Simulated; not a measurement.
**C3H6O (allyl alcohol) at HSE06/cc-pVDZ**

What is the electronic atomisation energy of C3H6O (allyl alcohol) at HSE06/cc-pVDZ? 

The calculation is run with an electronic-structure code.

51 further runs of the same task are left out: 51 set aside as unsound or not needed.

## 1. The structure to begin with

C3H6O has 10 atoms, charge 0, and is taken as a singlet. SMILES: `C=CCO`. Geometry: relaxed at PBE0-D4/def2-TZVP. This is one conformer, not always the lowest.

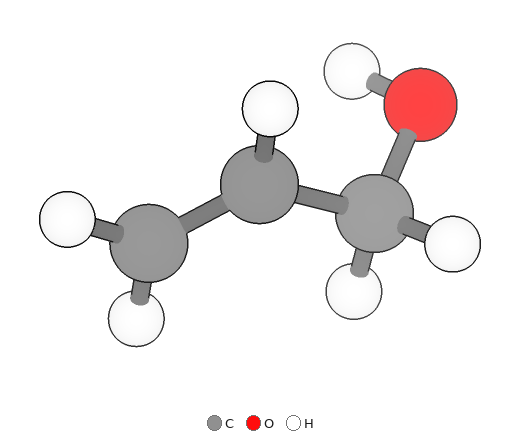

Viewed from a chosen angle; carbon grey, oxygen red, hydrogen white.

## 2. The energy at HSE06/cc-pVDZ

File run.yaml:

```yaml
crystal:
  periodic: [false, false, false]
  atoms:
    - symbol: C
      position_ang: [-1.094380, 0.947500, 0.566230]
    - symbol: C
      position_ang: [0.141810, 0.497060, 0.404200]
    - symbol: C
      position_ang: [0.475240, -0.869750, -0.092820]
    - symbol: O
      position_ang: [1.288940, -0.832690, -1.250210]
    - symbol: H
      position_ang: [-1.954550, 0.320230, 0.350790]
    - symbol: H
      position_ang: [-1.295520, 1.949720, 0.926710]
    - symbol: H
      position_ang: [0.991940, 1.141760, 0.617410]
    - symbol: H
      position_ang: [-0.447940, -1.439200, -0.267630]
    - symbol: H
      position_ang: [1.060330, -1.413160, 0.654980]
    - symbol: H
      position_ang: [0.834130, -0.301460, -1.909630]
basis:
  gaussian: {orbitals: cc-pVDZ}
hamiltonian: {xc: hse06}
accuracy: high
output: {orbitals: {seedname: orbitals}}
```

Run with:

```
$ dft run run.yaml --threads 1 --pin off --max-ram 3480MiB --events-out events.jsonl --progress --plain --runs-dir runs
```

Output:

```text
Warning: RAYON_NUM_THREADS=1 ignored (pool sized by the plan → 1); use --threads N
Functional definition: HSE06
  name "HSE06"
  parameter a = 0.25
  parameter omega = 0.11/bohr
  exchange = pbe_x - a*pbe_x_sr(omega) + a*exact_x_sr(omega)
  correlation = pbe_c
2059 factors; integrals over basis functions are off by at most 3.4e-9 eV
92 factors; integrals over basis functions are off by at most 1.9e-9 eV
mean field evaluation 1: about -5243.0820 eV, gradient 4.9e1 eV
mean field evaluation 2: about -5241.8317 eV, gradient 5.6e1 eV
mean field evaluation 4: about -5248.7413 eV, gradient 2.5e0 eV
mean field evaluation 8: about -5248.7494 eV, gradient 3.0e-1 eV
mean field evaluation 16: about -5248.7496 eV, gradient 3.8e-6 eV
mean field -5248.74961235 eV, -192.8879905235 hartree, gradient 2.9e-8 eV, S^2 0.000000; 0 other end points of the search recorded, 0 dependent functions left out
reference -5248.74961556 eV, -192.8879906414 hartree; 16, 16 occupied and 70, 70 virtual orbitals, 2059 factors
Total energy: -5248.74961556 eV, -192.8879906414 hartree
```

It took 7.2 s on 1 thread of Arm Neoverse V1, shared host; peak memory 0.28 GiB.

## 3. The C atom

File input.yaml:

```yaml
crystal:
  periodic: [false, false, false]
  atoms:
    - symbol: C
      position_ang: [0.000000, 0.000000, 0.000000]
basis:
  gaussian:
    orbitals: cc-pVDZ
magnetization:
  spin_polarized: true
  initial_magnetization: 2
hamiltonian:
  xc: {name: HSE06}
accuracy: high
```

Run the same way, it converges to -37.79669 Eh (log not shown).

## 4. The H atom, same level

File run.yaml:

```yaml
basis:
  gaussian: {orbitals: cc-pVDZ}
crystal:
  periodic: [false, false, false]
  atoms:
    - {symbol: H, position_ang: [0.000000, 0.000000, 0.000000]}
accuracy: high
magnetization: {spin_polarized: true, initial_magnetization: 1}
hamiltonian: {xc: hse06}
```

Run the same way, it converges to -0.50000 Eh (log not shown).

## 5. The O atom at the same level

File run.yaml:

```yaml
crystal:
  periodic: [false, false, false]
  atoms:
    - {symbol: O, position_ang: [0.000000, 0.000000, 0.000000]}
basis:
  gaussian: {orbitals: cc-pVDZ}
magnetization: {spin_polarized: true, initial_magnetization: 2}
hamiltonian: {xc: hse06}
accuracy: high
```

Run the same way, it converges to -74.98977 Eh (log not shown).

## 6. Summary of results

Level: HSE06/cc-pVDZ.

```
                     quantity          value
       molecule: total energy  -192.88799 Eh
        molecule: HOMO energy       -7.03 eV
        molecule: LUMO energy       -0.14 eV
      molecule: HOMO–LUMO gap        6.89 eV
         C atom: total energy   -37.79669 Eh
                 C atom: ⟨S²⟩          2.003
         H atom: total energy    -0.50000 Eh
                 H atom: ⟨S²⟩          0.750
         O atom: total energy   -74.98977 Eh
                 O atom: ⟨S²⟩          2.002
electronic atomisation energy      41.038 eV
```

**Reading.** Taking the molecule apart into free atoms costs 41.04 eV (946 kcal/mol), before zero-point energy and without spin-orbit coupling.
